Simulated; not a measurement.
H$_{4}$OSi···C$_{2}$H$_{6}$

Input

```
crystal:
  periodic: [false, false, false]
  atoms:
    - { symbol: Si, position_ang: [-1.070217, 1.042382, 1.145782] }
    - { symbol: C, position_ang: [0.779124, -1.021161, -0.419691] }
    - { symbol: C, position_ang: [1.130243, -0.129272, -1.611856] }
    - { symbol: H, position_ang: [-1.571684, 0.809598, -0.234696] }
    - { symbol: H, position_ang: [-1.735899, 2.283806, 1.646472] }
    - { symbol: O, position_ang: [-1.355109, -0.248375, 2.165691] }
    - { symbol: H, position_ang: [0.951444, -0.503939, 0.514722] }
    - { symbol: H, position_ang: [0.359401, 1.222968, 1.134307] }
    - { symbol: H, position_ang: [1.393665, -1.930113, -0.415887] }
    - { symbol: H, position_ang: [-0.267059, -1.342917, -0.448692] }
    - { symbol: H, position_ang: [2.17261, 0.205172, -1.561084] }
    - { symbol: H, position_ang: [0.995408, -0.656154, -2.563085] }
    - { symbol: H, position_ang: [0.497987, 0.765551, -1.640801] }
    - { symbol: H, position_ang: [-2.280114, -0.497447, 2.288818] }
magnetization:
  spin_polarized: true
basis:
  gaussian: { orbitals: "6-31G*" }
hamiltonian:
  xc: b3lyp
  dispersion: d4
relax:
  f_tol: 0.03
  max_steps: 50
output:
  orbitals: {}
```

Command:

```sh
dft run input.yaml --threads 2 --pin off --max-ram 3072MiB --backend cpu --events-out ev --progress --plain --runs-dir out
```

The fields are those of the relaxed geometry.

These are results of an electronic-structure code, UKS B3LYP-D4/6-31G*, not measurements.

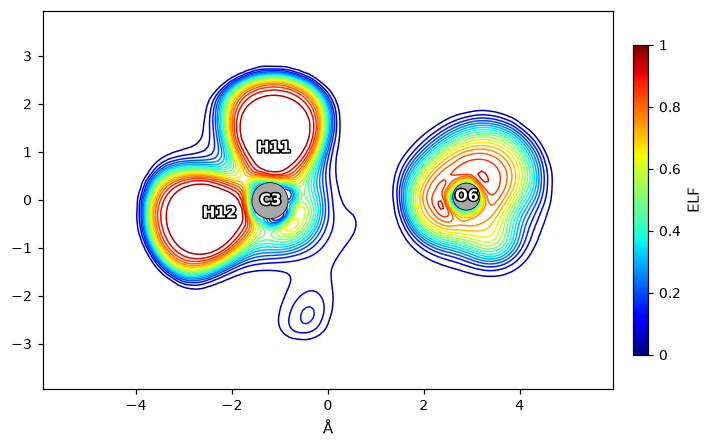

Figure 1. Electron localisation function on the plane of atoms H11, C3 and H12. Grey discs cover the atomic cores.

What does the map show?

The section cuts through C, O and H sites.
C–H (1.10 Å): the ELF climbs to about 1 towards the hydrogen, as it does in any bond to H (a covalent bond by its length).
The ELF also peaks beside O6, away from the bonds: lone-pair regions.

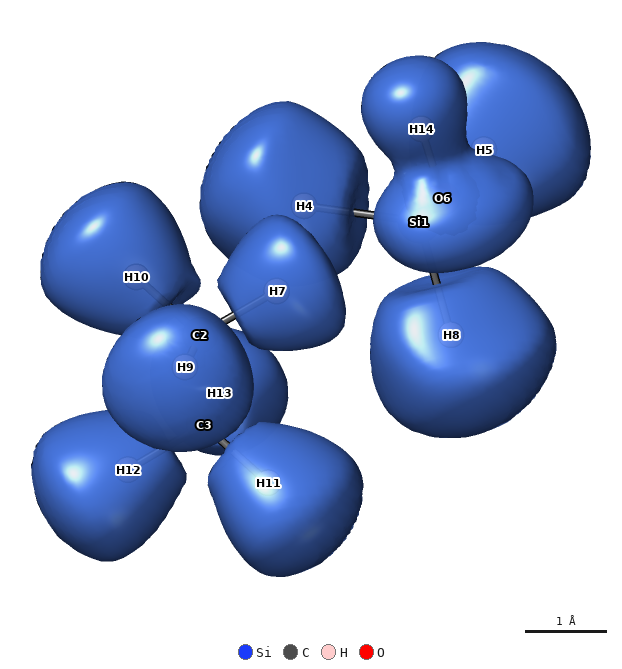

Figure 2. Isosurface of the ELF at 0.75 (blue), seen at an oblique angle. Only the valence region is drawn (cores and ρ < 0.01 e/Å³ removed).

Describe the localisation domains.

The ELF exceeds this value in one region between bonded C–C atoms (shared pairs), nine regions around hydrogen nuclei and one joined region spread over several atoms (H, O), in which their bonds and any lone pairs are merged. Along the contacts the grid gives the following. O6···H7 (2.58 Å): the ELF dips to about 0 between them (a non-bonded, intermolecular contact). C–C (1.53 Å): the ELF peaks at about 0.95 between the atoms, as expected for localised, covalent bonding.

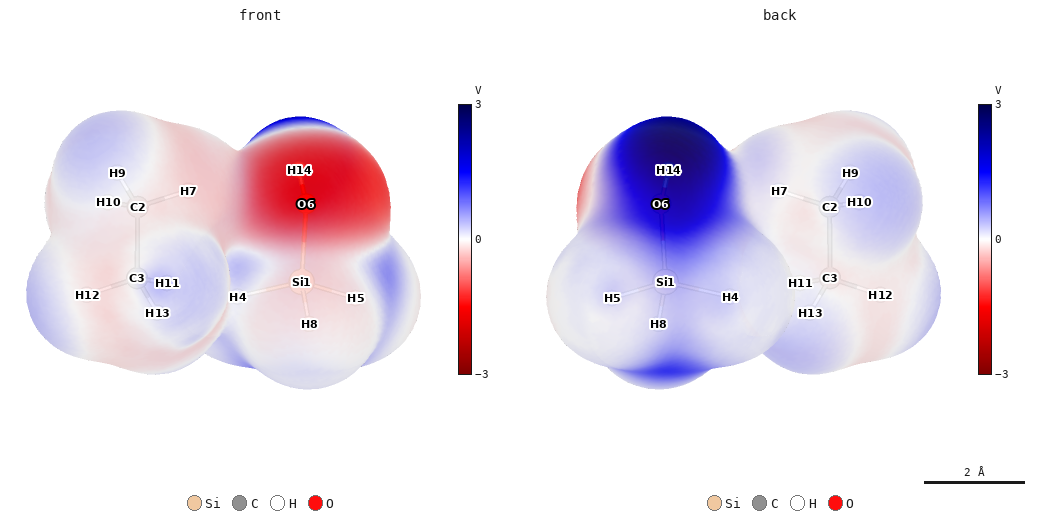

Figure 3. The electrostatic potential painted on the density surface at 0.002 e/bohr³, seen from the front and from behind; red is negative and blue positive.

Describe the electrostatic potential map.

The most negative region (about −1.5 V, or −35 kcal/mol for a unit charge) lies over O6, the most positive (about +2.7 V, or +62 kcal/mol for a unit charge) over H14. O6 is a likely acceptor of a hydrogen bond.

The B3LYP-D4/6-31G* relaxation behind this (14 atoms in its input) took 27 s of wall time on 2 threads of AMD EPYC 9B45 (Zen 5), with a peak memory of 0.25 GiB. The host was shared, and the program was a development build.
